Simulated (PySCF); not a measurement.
## Electronic structure of C$_{2}$H$_{14}$BNO$_{2}$Si$_{3}$ in real space

```xyz
23

C     2.5957    2.0368   -0.5639
O     1.5019    1.5686    0.1986
B     1.2384    0.2517    0.3742
O     2.1120   -0.6261   -0.1836
C     1.9892   -2.0216   -0.1388
Si   -0.4166   -0.0997    1.3703
N    -1.7540   -0.1203    0.2242
Si   -3.2915   -0.7189    0.7873
Si   -1.5680    0.7374   -1.2794
H     3.5392    1.6923   -0.1346
H     2.5605    3.1263   -0.5536
H     2.5276    1.6730   -1.5914
H     2.8055   -2.4327    0.4618
H     2.0697   -2.4098   -1.1573
H     1.0334   -2.3304    0.2931
H    -0.7463    0.9048    2.4014
H    -0.5379   -1.3836    2.1014
H    -3.0789   -2.0754    1.2953
H    -3.8156    0.1390    1.8533
H    -4.2059   -0.7363   -0.3523
H    -2.7456    0.4539   -2.0982
H    -0.3782    0.2176   -1.9636
H    -1.4393    2.1803   -1.0611
```

Geometry: GFN2-xTB.

Theory: PySCF, PBE0/pcSseg-1, SCF density, gas phase, non-relativistic.

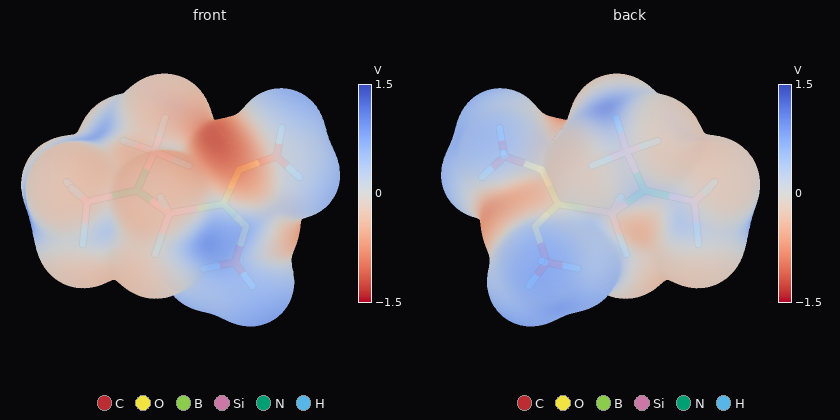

Figure 1. The molecular electrostatic potential painted on the density surface at 0.001 e/bohr³, seen from the front and from behind; red is negative and blue positive.

**Which sites attract a positive test charge, and which a negative one?**

A positive charge is drawn to the negative regions and a negative charge to the positive ones. The most negative region (about −1.1 V, or −25 kcal/mol for a unit charge) lies over O2, the most positive (about +0.8 V, or +18 kcal/mol for a unit charge) over C5, Si6, Si8 and Si9. O2 is a likely acceptor of a hydrogen bond.

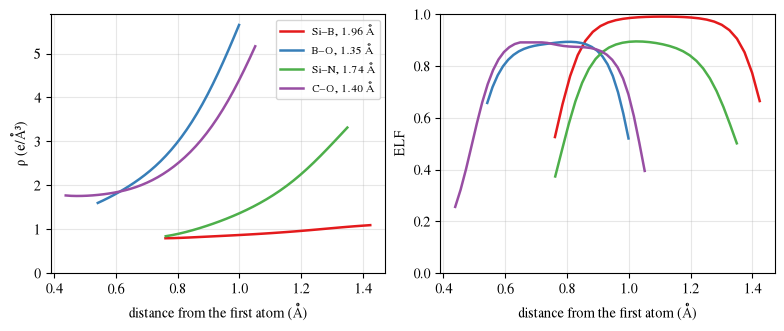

Figure 2. Total electron density and electron localisation function along straight lines between neighbouring atoms. The curves leave out the atomic cores.

**What kind of bonding do the profiles show?**

Si–B (1.96 Å): ρ at the midpoint is about 0.86 e/Å³; the ELF peaks at about 1 between the atoms: localised, covalent bonding.
B–O (1.35 Å): the density is about 2.1 e/Å³ at the midpoint; the ELF peaks at about 0.90 between the atoms; a short, strongly polar bond.
Si–N (1.74 Å): ρ is about 1 e/Å³ halfway; the ELF peaks at about 0.90 between the atoms: a shared but strongly polarised pair.
C–O (1.40 Å): the density is about 2.1 e/Å³ at the midpoint, with its minimum of 1.8 e/Å³ about 0.5 Å from C; the ELF peaks at about 0.90 between the atoms, as expected for a shared but strongly polarised pair.

Time and hardware: the PBE0/pcSseg-1 NMR shielding run behind this (23 atoms in its input) took 2.3 min of wall time on one thread of Arm Neoverse N1, with a peak memory of 1.1 GiB. The host was shared with other jobs.
